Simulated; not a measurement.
# La on Pb(111): change of the work function, part 3 of 5

How does La on the bridge site change the work function of Pb(111) as the layer fills?

Plane-wave DFT, PBE, built-in PAW (the session's first sound run).

So far, work function, upper face (eV): step 2 (the clean slab) 3.75.

## (3) Adsorbate added, k-mesh 4×4×1, coverage 0.111 ML (continued)

Running mean over 2.858 Å of the planar mean; the ramp of the sawtooth is left out. The electron's electrostatic potential energy less the Fermi level by z:

```
z (Å)  electron's electrostatic potential energy less the Fermi level (eV)
    4                                                                 3.68
    5                                                                 3.66
    6                                                                 3.53
    7                                                                 1.87
    8                                                                -3.22
    9                                                                -5.38
   10                                                                -5.49
   11                                                                -5.52
   12                                                                -5.46
   13                                                                -4.74
   14                                                                -4.91
   15                                                                -5.53
   16                                                                -5.60
   17                                                                -5.47
   18                                                                -5.52
   19                                                                -3.01
   20                                                                0.987
   21                                                                 1.90
   22                                                                 2.41
   23                                                                 2.54
   24                                                                 2.56
   25                                                                 2.56
   26                                                                 2.56
```

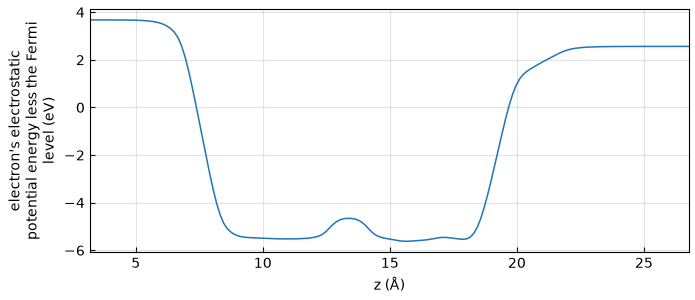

Electron's electrostatic potential energy less the Fermi level, plotted against z.

The relaxation took 10 steps and lowered the energy by 1.3 eV; the largest force on the free atoms ends at 0.0057 eV/Å.

The covered face has 2.56 eV, -1.18 eV against the clean one; the bare back face has moved by -0.07 eV, a measure of how thin the slab is.

## (4) Adsorbate added, k-mesh 5×5×1, coverage 0.25 ML

System of this step: La/Pb(111). The cell holds 17 atoms: 16 Pb and 1 La. Cell: a = 7.000 Å, b = 7.000 Å, c = 29.949 Å, α = 90.0°, β = 90.0°, γ = 60.0°. Vacuum lies along c.

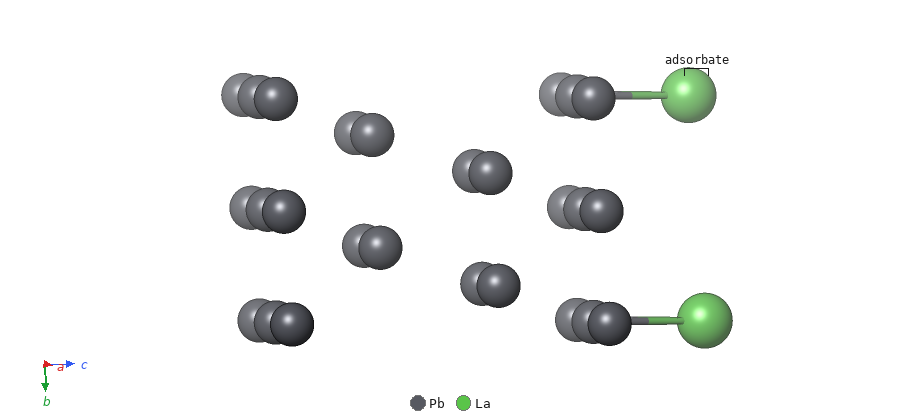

The cell of this step (lead dark grey, lanthanum green). Bonds to atoms that aren't drawn are left out. Some periodic images of atoms are drawn too.

Another coverage, to see how the dipoles act on each other as their distance changes.

input.yaml

```yaml
crystal:
  lattice:
    - [7.0003571338, 1.0e-10, 0.0]
    - [3.5001785668, 6.0624871134, 0.0]
    - [0.0, 0.0, 29.949468674]
  atoms:
    - { symbol: Pb, position: [0.0, 0.0, 0.3005061658] }
    - { symbol: Pb, position: [0.1666666667, 0.1666666667, 0.3959296895] }
    - { symbol: Pb, position: [0.3333333333, 0.3333333333, 0.4964134609] }
    - { symbol: Pb, position: [0.0, 0.0, 0.590399668] }
    - { symbol: Pb, position: [0.0, 0.5, 0.3005061658] }
    - { symbol: Pb, position: [0.1666666667, 0.6666666667, 0.3959296895] }
    - { symbol: Pb, position: [0.3333333333, 0.8333333333, 0.4964134609] }
    - { symbol: Pb, position: [0.0, 0.5, 0.590399668] }
    - { symbol: Pb, position: [0.5, 0.0, 0.3005061658] }
    - { symbol: Pb, position: [0.6666666667, 0.1666666667, 0.3959296895] }
    - { symbol: Pb, position: [0.8333333333, 0.3333333333, 0.4964134609] }
    - { symbol: Pb, position: [0.5, 0.0, 0.590399668] }
    - { symbol: Pb, position: [0.5, 0.5, 0.3005061658] }
    - { symbol: Pb, position: [0.6666666667, 0.6666666667, 0.3959296895] }
    - { symbol: Pb, position: [0.8333333333, 0.8333333333, 0.4964134609] }
    - { symbol: Pb, position: [0.5, 0.5, 0.590399668] }
    - { symbol: La, position: [0.25, 0.0, 0.6994938342] }
kpoints:
  mp_grid: { grid: [5, 5, 1] }
hamiltonian:
  xc: pbe
scf:
  occupations: { method: fermi_dirac, width: 0.1 }
  convergence: { dr2_threshold: 1.0e-08 }
efield:
  axis: 3
  dipole_correction: true
  ramp_position: 0.97
  ramp_width: 0.06
relax:
  f_tol: 0.02
  max_steps: 60
  constraints: [{ sites: [0, 1, 4, 5, 8, 9, 12, 13] }]
output:
  bader: true
  dos: { projected: true, e_range: [-8, 4] }
  write_potential: true
  write_density: true
  volumetric_format: npy
  elf: true
```

Command:

```console
$ dft run input.yaml --threads 4 --pin off --max-ram 12288MiB --backend cpu --events-out ev --progress --plain --runs-dir out
```

Numbers of over 12 decimals in the logs are rounded to 6 here.

What it wrote:

```text
La: projections on atomic orbitals take those of the free atom [Kr 4d10] 4f0 5s2 5p6 5d1 6s2, of charge +0.00 (hamiltonian.pseudopotentials.projection_atoms); the dataset's partial waves leave at most 1.9e-5 of an orbital's norm unspanned inside its sphere
[...]
Crystal: 17 atoms, lattice volume = 1271.043 Å³
Basis set: ecut = 420 eV, 24851 PW (Γ), exchange–correlation on 96×96×432 points (8 copies of the dense FFT grid, shifted against one another)
Bands: 141, of which v1, the nominal top of the filled ones, is band 118 counted from 1 (117 counted from 0)
Symmetry: 2 space group operations
[...]
k-points: 9 of 25 (time reversal used)
[...]
SCF iter   1: F=—  HF=-196751.183643 eV  |F-HF|=—  |Δ(HF+E_count)|=         —  Δρ=4.79e-2  dr2=2.37e2  ethr=1.77e-3  p=0.602 e·Å  D=8.58e-2 V/Å  ΔV_dip=-2.57 eV  dr2_dipole=1.25e2  V_vac-E_F(+/−)=1.70/4.27 eV  ⟨swp⟩=6.4  Hψ=4834  notcnv=0
[...]
SCF iter  17: F=-196749.137294 eV  HF=-196749.137294 eV  |F-HF|=2.10e-9  |Δ(HF+E_count)|=   1.18e-8  Δρ=6.02e-7  dr2=5.65e-9  ethr=4.26e-12  p=0.225 e·Å  D=3.21e-2 V/Å  ΔV_dip=-0.96 eV  dr2_dipole=8.88e-12  V_vac-E_F(+/−)=2.75/3.71 eV  ⟨swp⟩=9.3  Hψ=10054  notcnv=0
SCF 1 converged in 17 iterations: F = -196749.137294 eV  dr2 = 5.65e-9
[...]
relax step   1: F+E_penalty+E_count = -196749.13729409 eV  Δ(F+E_penalty+E_count) = +0.000e0 eV  max|allowed force component| = 1.414e0 eV/Å  Δτ_max = 0.0000 Å  (17 SCF iters, accepted)
[...]
SCF iter  12: F=-196749.455380 eV  HF=-196749.455380 eV  |F-HF|=2.42e-9  |Δ(HF+E_count)|=   1.34e-9  Δρ=3.54e-7  dr2=3.38e-9  ethr=4.26e-12  p=0.244 e·Å  D=3.47e-2 V/Å  ΔV_dip=-1.04 eV  dr2_dipole=1.83e-10  V_vac-E_F(+/−)=2.66/3.71 eV  ⟨swp⟩=10.0  Hψ=8645  notcnv=0
SCF 2 converged in 12 iterations: F = -196749.455380 eV  dr2 = 3.38e-9
relax step   2: F+E_penalty+E_count = -196749.45538001 eV  Δ(F+E_penalty+E_count) = -3.181e-1 eV  max|allowed force component| = 1.379e0 eV/Å  Δτ_max = 0.1948 Å  (12 SCF iters, accepted)
SCF iter   1: F=—  HF=-196749.774093 eV  |F-HF|=—  |Δ(HF+E_count)|=         —  Δρ=1.98e-3  dr2=2.54e-1  ethr=6.73e-4  p=0.244 e·Å  D=3.47e-2 V/Å  ΔV_dip=-1.04 eV  dr2_dipole=1.33e-2  V_vac-E_F(+/−)=2.68/3.72 eV  ⟨swp⟩=5.1  Hψ=3494  notcnv=0
[...]
SCF iter  12: F=-196749.749111 eV  HF=-196749.749111 eV  |F-HF|=1.43e-9  |Δ(HF+E_count)|=  2.91e-10  Δρ=2.04e-7  dr2=8.90e-10  ethr=4.26e-12  p=0.268 e·Å  D=3.81e-2 V/Å  ΔV_dip=-1.14 eV  dr2_dipole=7.76e-11  V_vac-E_F(+/−)=2.56/3.70 eV  ⟨swp⟩=8.4  Hψ=9709  notcnv=0
SCF 3 converged in 12 iterations: F = -196749.749111 eV  dr2 = 8.90e-10
relax step   3: F+E_penalty+E_count = -196749.74911141 eV  Δ(F+E_penalty+E_count) = -2.937e-1 eV  max|allowed force component| = 1.043e0 eV/Å  Δτ_max = 0.1970 Å  (12 SCF iters, accepted)
[... from here on, the SCF cycles and remarks between the steps are left out ...]
relax step   4: F+E_penalty+E_count = -196749.93750281 eV  Δ(F+E_penalty+E_count) = -1.884e-1 eV  max|allowed force component| = 4.602e-1 eV/Å  Δτ_max = 0.1949 Å  (11 SCF iters, accepted)
relax step   5: F+E_penalty+E_count = -196750.13307230 eV  Δ(F+E_penalty+E_count) = -1.956e-1 eV  max|allowed force component| = 2.766e-1 eV/Å  Δτ_max = 0.2000 Å  (11 SCF iters, accepted)
relax step   6: F+E_penalty+E_count = -196750.23695340 eV  Δ(F+E_penalty+E_count) = -1.039e-1 eV  max|allowed force component| = 1.335e-1 eV/Å  Δτ_max = 0.1959 Å  (10 SCF iters, accepted)
relax step   7: F+E_penalty+E_count = -196750.28751695 eV  Δ(F+E_penalty+E_count) = -5.056e-2 eV  max|allowed force component| = 8.219e-2 eV/Å  Δτ_max = 0.2000 Å  (10 SCF iters, accepted)
relax step   8: F+E_penalty+E_count = -196750.30973636 eV  Δ(F+E_penalty+E_count) = -2.222e-2 eV  max|allowed force component| = 1.000e-1 eV/Å  Δτ_max = 0.1950 Å  (10 SCF iters, accepted)
relax step   9: F+E_penalty+E_count = -196750.33512271 eV  Δ(F+E_penalty+E_count) = -2.539e-2 eV  max|allowed force component| = 4.243e-2 eV/Å  Δτ_max = 0.2000 Å  (10 SCF iters, accepted)
relax step  10: F+E_penalty+E_count = -196750.35477502 eV  Δ(F+E_penalty+E_count) = -1.965e-2 eV  max|allowed force component| = 4.058e-2 eV/Å  Δτ_max = 0.1920 Å  (10 SCF iters, accepted)
relax step  11: F+E_penalty+E_count = -196750.36818747 eV  Δ(F+E_penalty+E_count) = -1.341e-2 eV  max|allowed force component| = 3.930e-2 eV/Å  Δτ_max = 0.1978 Å  (9 SCF iters, accepted)
relax step  12: F+E_penalty+E_count = -196750.37415893 eV  Δ(F+E_penalty+E_count) = -5.971e-3 eV  max|allowed force component| = 4.711e-2 eV/Å  Δτ_max = 0.1912 Å  (10 SCF iters, accepted)
relax step  13: F+E_penalty+E_count = -196750.37567084 eV  Δ(F+E_penalty+E_count) = -1.512e-3 eV  max|allowed force component| = 5.814e-2 eV/Å  Δτ_max = 0.1001 Å  (9 SCF iters, accepted)
relax step  14: F+E_penalty+E_count = -196750.37805657 eV  Δ(F+E_penalty+E_count) = -2.386e-3 eV  max|allowed force component| = 3.317e-2 eV/Å  Δτ_max = 0.0511 Å  (9 SCF iters, accepted)
relax step  15: F+E_penalty+E_count = -196750.37532463 eV  Δ(F+E_penalty+E_count) = +2.732e-3 eV  max|allowed force component| = 8.648e-2 eV/Å  Δτ_max = 0.0662 Å  (9 SCF iters, rejected (line search))
relax step  16: F+E_penalty+E_count = -196750.37916642 eV  Δ(F+E_penalty+E_count) = -1.110e-3 eV  max|allowed force component| = 8.027e-3 eV/Å  Δτ_max = 0.0331 Å  (9 SCF iters, accepted)
SCF iter   1: F=—  HF=-196750.378990 eV  |F-HF|=—  |Δ(HF+E_count)|=         —  Δρ=3.39e-4  dr2=1.38e-3  ethr=1.15e-5  p=0.343 e·Å  D=4.89e-2 V/Å  ΔV_dip=-1.46 eV  dr2_dipole=1.27e-6  V_vac-E_F(+/−)=2.17/3.64 eV  ⟨swp⟩=3.9  Hψ=3299  notcnv=0
[...]
SCF iter   8: F=-196750.379374 eV  HF=-196750.379374 eV  |F-HF|=5.82e-10  |Δ(HF+E_count)|=   1.03e-8  Δρ=3.14e-7  dr2=1.98e-9  ethr=4.26e-12  p=0.344 e·Å  D=4.89e-2 V/Å  ΔV_dip=-1.47 eV  dr2_dipole=5.47e-12  V_vac-E_F(+/−)=2.17/3.64 eV  ⟨swp⟩=9.3  Hψ=8286  notcnv=0
SCF 17 converged in 8 iterations: F = -196750.379374 eV  dr2 = 1.98e-9
relax step  17: F+E_penalty+E_count = -196750.37937369 eV  Δ(F+E_penalty+E_count) = -2.073e-4 eV  max|allowed force component| = 2.337e-3 eV/Å  Δτ_max = 0.0321 Å  (8 SCF iters, accepted)
[...]
WARN: The output density's exchange-correlation potential varies sharply where the density is thin. Do not read a vacuum level from v_tot or v_xc, or from such a field of the output density. On a cell that repeats whose density bears no net charge and no dipole along the vacuum's axis use v_es (v_loc + v_h of the components); under efield.dipole_correction with no amplitude use v_es + v_field, which holds any externa [...]
SCF converged after 8 iterations
Free energy (F): -196750.379374 eV
[...]
Internal energy: -196749.963556 eV  (E = F + TS)
E sigma→0 (E₀):  -196750.171465 eV
Entropy (-TS):   -0.415818 eV (-24.460 meV/atom)
Fermi energy:    2.843399 eV
Dipole field:    D = 0.048920 V/Å  (p = 0.343624 e·Å, saw-weighted, corrected)
Work function:   Φ+ = 2.1710 eV   Φ− = 3.6361 eV
[...]
--- Forces (eV/Å), atoms counted from 1 ---
  atom   1  Pb    -0.01401635     0.02485828     0.12821830
  atom   2  Pb    -0.00000000     0.04934082    -0.05820786
  atom   3  Pb    -0.00013800    -0.00177376    -0.00072011
  atom   4  Pb     0.00087196    -0.00071036     0.00058811
  atom   5  Pb     0.00000000    -0.04535814     0.08363975
  atom   6  Pb     0.00323157    -0.02185041    -0.15309001
  atom   7  Pb    -0.00000000     0.00178315     0.00097287
  atom   8  Pb    -0.00000000     0.00029379    -0.00122900
  atom   9  Pb     0.01401635     0.02485828     0.12821830
  atom  10  Pb    -0.00000000     0.06150808    -0.10241634
  atom  11  Pb     0.00013800    -0.00177376    -0.00072011
  atom  12  Pb    -0.00087196    -0.00071036     0.00058811
  atom  13  Pb     0.00000000    -0.06911539     0.12508582
  atom  14  Pb    -0.00323157    -0.02185041    -0.15309001
  atom  15  Pb     0.00000000    -0.00006017     0.00101437
  atom  16  Pb    -0.00000000     0.00233709     0.00078146
  atom  17  La     0.00000000    -0.00177871     0.00036041
  max |Σ_I F_I| component: 5.92e-6 eV/Å
--- Band table (eV; the first three rows and the last of 9) ---
  k-point 0: bands = [... 114 lower, 1.9768, 2.9134, 2.9579, 3.2511, 3.3942, 3.4984, 3.5425, 3.5587, ... 19 higher]
  k-point 1: bands = [... 114 lower, 2.0438, 2.7307, 2.8022, 2.9522, 3.2338, 3.4972, 3.5225, 3.5260, ... 19 higher]
  k-point 2: bands = [... 114 lower, 2.4023, 2.5407, 2.5668, 2.7042, 3.0629, 3.0923, 3.2742, 3.4266, ... 19 higher]
  k-point 8: bands = [... 114 lower, 2.4424, 2.5895, 2.7074, 2.8342, 2.8856, 3.0031, 3.0352, 3.1660, ... 19 higher]
--- Relaxed structure (17 steps of the walk, 16 accepted, 0 SCFs on fresh bases) ---
  F+E_penalty+E_count = -196750.37937369 eV   max|allowed force component| = 2.337e-3 eV/Å
  atoms:
    - { symbol: Pb, position: [0.0, 0.0, 0.3005061658] }
    - { symbol: Pb, position: [0.166667, 0.1666666667, 0.3959296895] }
    - { symbol: Pb, position: [0.330269, 0.338994, 0.516521] }
    - { symbol: Pb, position: [0.060455, -0.153262, 0.584614] }
    - { symbol: Pb, position: [-2.7755575615628914e-17, 0.5, 0.3005061658] }
    - { symbol: Pb, position: [0.166667, 0.666667, 0.3959296895] }
    - { symbol: Pb, position: [0.331854, 0.836292, 0.488480] }
    - { symbol: Pb, position: [0.085075, 0.329850, 0.614969] }
    - { symbol: Pb, position: [0.5, 0.0, 0.3005061658] }
    - { symbol: Pb, position: [0.666667, 0.1666666667, 0.3959296895] }
    - { symbol: Pb, position: [0.830737, 0.338994, 0.516521] }
    - { symbol: Pb, position: [0.592807, -0.153262, 0.584614] }
    - { symbol: Pb, position: [0.500000, 0.500000, 0.3005061658] }
    - { symbol: Pb, position: [0.666667, 0.666667, 0.3959296895] }
    - { symbol: Pb, position: [0.831784, 0.836431, 0.490163] }
    - { symbol: Pb, position: [0.572029, 0.355941, 0.614662] }
    - { symbol: La, position: [0.328673, -0.157346, 0.669543] }
--- Bader charges: 17 sites ---
  site symbol  charge [e]  shift [e]
     0     Pb     -0.0035     0.0000
     1     Pb      0.0000     0.0000
     2     Pb      0.0402     0.0000
     3     Pb     -0.2324     0.0000
     4     Pb      0.0159     0.0000
     5     Pb     -0.0209     0.0000
     6     Pb      0.0260     0.0000
     7     Pb     -0.3190     0.0000
     8     Pb     -0.0035     0.0000
     9     Pb      0.0097     0.0000
    10     Pb      0.0402     0.0000
    11     Pb     -0.2324     0.0000
    12     Pb      0.0117     0.0000
    13     Pb     -0.0209     0.0000
    14     Pb      0.0431     0.0000
    15     Pb     -0.3171     0.0000
    16     La      0.9629     0.0000
  estimated error of the sums over rays = 4.2e-4 e
```

Wall time 17 min (4 threads of Arm Neoverse V2, shared host); peak memory 4.3 GiB.

The steps of the relaxation:

```
step  energy less that of the first step (eV)  largest force component (eV/Å)
   1                                   0.0000                          1.4136
   2                                  -0.3181                          1.3785
   3                                  -0.6118                          1.0434
   4                                  -0.8002                          0.4602
   5                                  -0.9958                          0.2766
   6                                  -1.0997                          0.1335
   7                                  -1.1502                          0.0822
   8                                  -1.1724                          0.1000
   9                                  -1.1978                          0.0424
  10                                  -1.2175                          0.0406
  11                                  -1.2309                          0.0393
  12                                  -1.2369                          0.0471
  13                                  -1.2384                          0.0581
  14                                  -1.2408                          0.0332
  15                                  -1.2380                          0.0865
  16                                  -1.2419                          0.0080
  17                                  -1.2421                          0.0023
```

Relaxation step 15 was tried and not accepted.

Forces are held to the 2 operations that the run works with; a distortion that breaks them can't arise in this run.

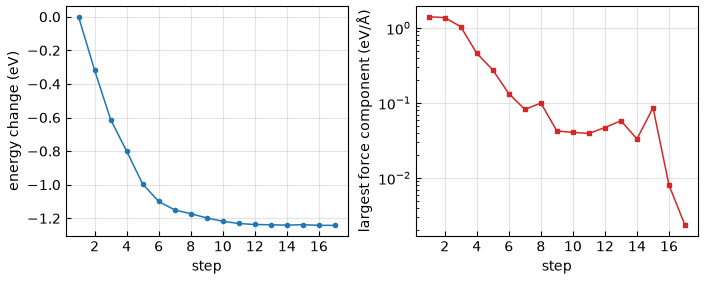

Energy and largest force along the relaxation.

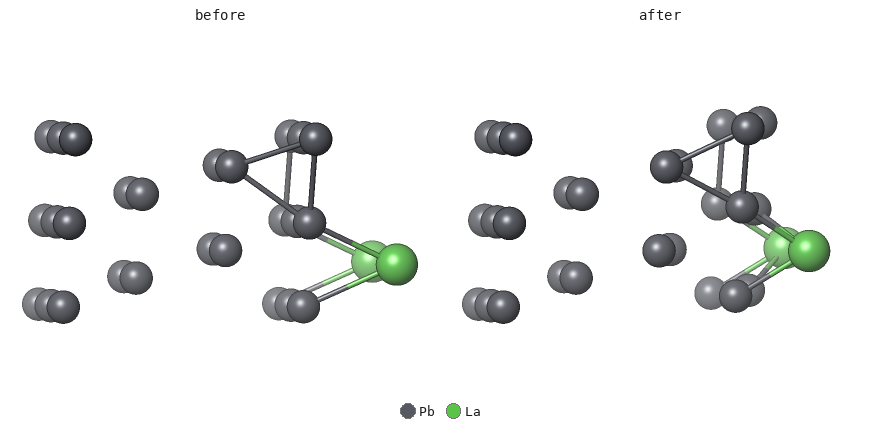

Before and after, at one scale. Bonds to atoms that aren't drawn are left out.

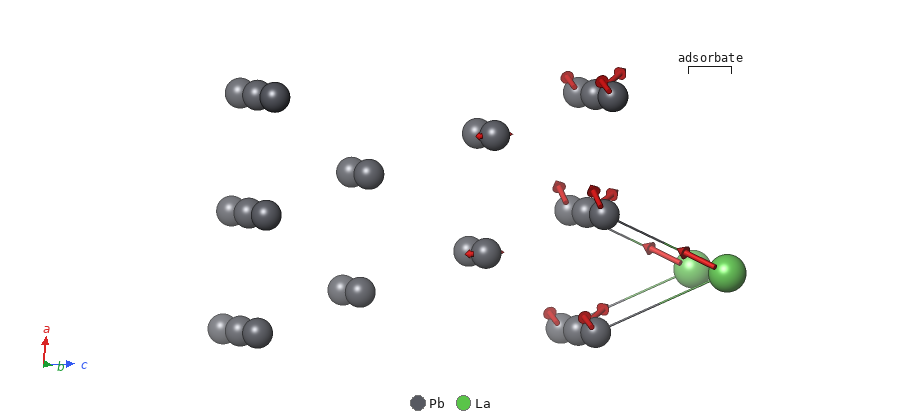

Displacements in the relaxation, scaled; the longest in the cell stands for 1.31 Å. Bonds to atoms that aren't drawn are left out. Some periodic images of atoms are drawn too.

The atoms that moved most (Å):

```
atom      dx      dy      dz  length
La17   0.000  -0.954  -0.897   1.309
 Pb8   0.000  -1.032   0.736   1.267
Pb16   0.000  -0.873   0.727   1.136
Pb12   0.113  -0.929  -0.173   0.952
 Pb4  -0.113  -0.929  -0.173   0.952
 Pb3  -0.002   0.034   0.602   0.603
Pb11   0.002   0.034   0.602   0.603
 Pb7   0.000   0.018  -0.238   0.238
```

This step gave:

```
energy at zero smearing        : -196750.1715 eV
work function, upper face      : 2.171 eV
work function, lower face      : 3.636 eV
dipole along the normal        : 0.3436 e·Å
step between the vacuum levels : -1.465 eV
```

Running mean over 2.858 Å of the planar mean; the ramp of the sawtooth is left out. Table of electron's electrostatic potential energy less the Fermi level by z:

```
z (Å)  electron's electrostatic potential energy less the Fermi level (eV)
    4                                                                 3.63
    6                                                                 3.49
    8                                                                -3.25
   10                                                                -5.49
   12                                                                -5.44
   14                                                                -3.82
   16                                                                -5.39
   18                                                                -5.51
   20                                                                -1.86
   22                                                                 1.44
   24                                                                 2.14
   26                                                                 2.17
```

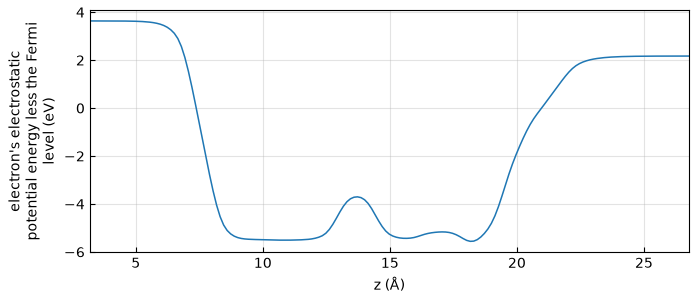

Electron's electrostatic potential energy less the Fermi level against z.

The density of states has structure finer than the step of the table below, so its rows give means over 0.5 eV, whole bins alone (the curve runs from -8 to 1.68 eV). Peaks (eV: height): -7.88: 21.8, -7.28: 22.7, -6.89: 27.1, 0.75: 121.

Table of density of states by energy, zero at the Fermi level; means over each step:

| energy (eV) | density of states (states/eV a cell) |
| --- | --- |
| -7.5 | 9.93 |
| -7.0 | 13.0 |
| -6.5 | 0 |
| -6.0 | 0 |
| -5.5 | 0 |
| -5.0 | 0 |
| -4.5 | 0 |
| -4.0 | 0 |
| -3.5 | 1.71 |
| -3.0 | 6.78 |
| -2.5 | 12.1 |
| -2.0 | 12.4 |
| -1.5 | 11.8 |
| -1.0 | 11.3 |
| -0.5 | 7.56 |
| 0.0 | 12.8 |
| 0.5 | 28.3 |
| 1.0 | 26.0 |

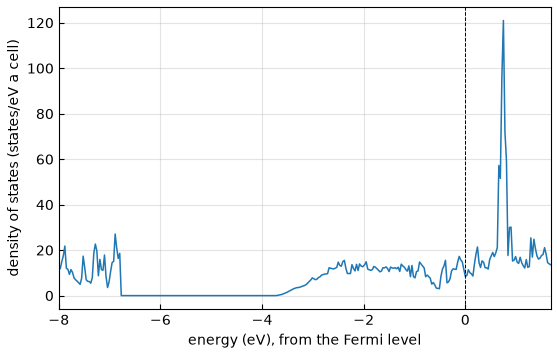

Density of states, plotted against energy.

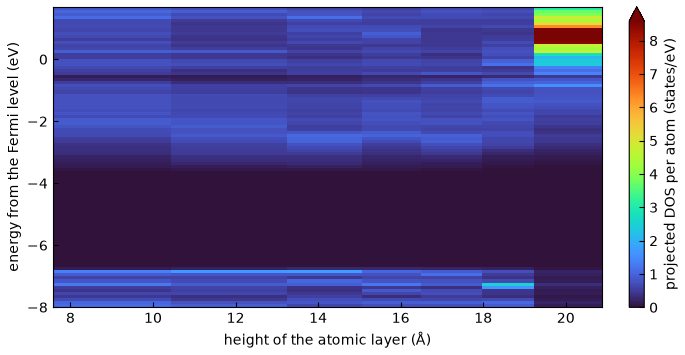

Projected DOS per atom over height of the atomic layer and energy from the Fermi level. Layers: Pb4 Pb4 Pb2 Pb2 Pb2 Pb2 La from below.

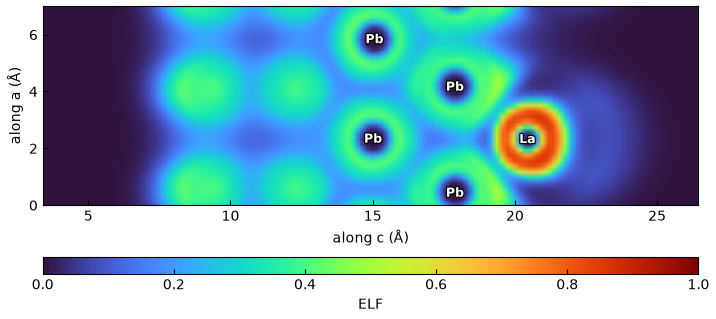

ELF in the ca plane at fractional y = 0.836, with atoms of Pb and La within 0.2 Å of it. It is the smooth field of the valence electrons, not physical close to the nuclei. The far vacuum is left out of the map.

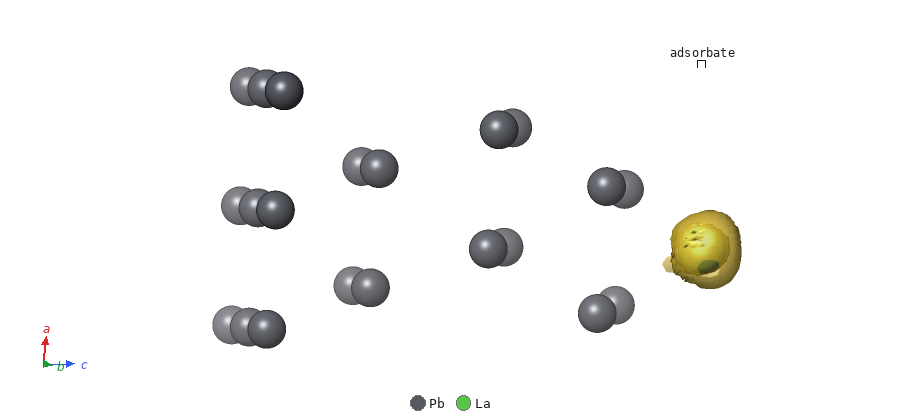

Surface of ELF = 0.79.

(Part 3 of 5 ends here.)

[Logs are printed without paths, hosts, clocks, repeated set-up lines and the standing remarks that a program may print on its own settings, such as how far it seeks lower states.]

[Hosts, paths, dates, database ids (printed as entryN), source tags and the programs' standing remarks are cut or masked in the printed files.]

[Maps of the electrostatic potential energy from the program leave out the sawtooth potential of an applied field or a dipole correction, so their vacuum need not be flat; planar profiles and work functions include it.]
